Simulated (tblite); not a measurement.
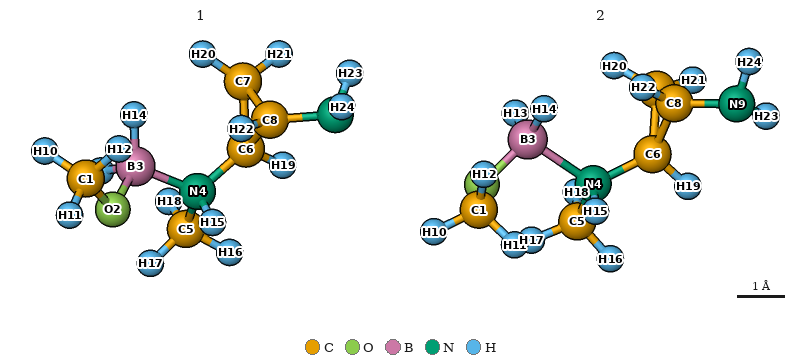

Two geometries of C5H15BN2O, drawn at one scale. One is the start of a relaxation, the other its converged end. Style: ball-and-stick. Shown from a free direction.

These are results of tblite, GFN2-xTB geometry optimisation, gas phase, not measurements. 

Q: Which of the two is the end point?

A: Structure 2 is the relaxed one. H10 moves most after the best rigid fit: 1.77 Å. Largest moves by element: H 1.77 Å, O 0.99 Å, C 0.75 Å, B 0.66 Å, N 0.34 Å. Among the contacts that change: B3–N4 1.515 → 1.763 Å, O2–B3 1.489 → 1.423 Å, C7–H21 1.134 → 1.081 Å, N9–H23 1.057 → 1.015 Å. Bond angles that change, for instance: N4–B3–H14 116.9° → 104.2°, H13–B3–H14 106.2° → 116.9°, C6–C7–H20 127.0° → 117.2°. Groups turn about C1–O2 by about 105°, O2–B3 by about 50°, C8–N9 by about 40°. After 216 geometry steps the energy has fallen by 109.4 kJ/mol.

Cost: the GFN2-xTB geometry optimisation behind this (24 atoms in its input) took 1.9 s of wall time on one thread of Arm Neoverse V1, with a peak memory of 0.18 GiB. The host was shared with other jobs, which can slow a run.
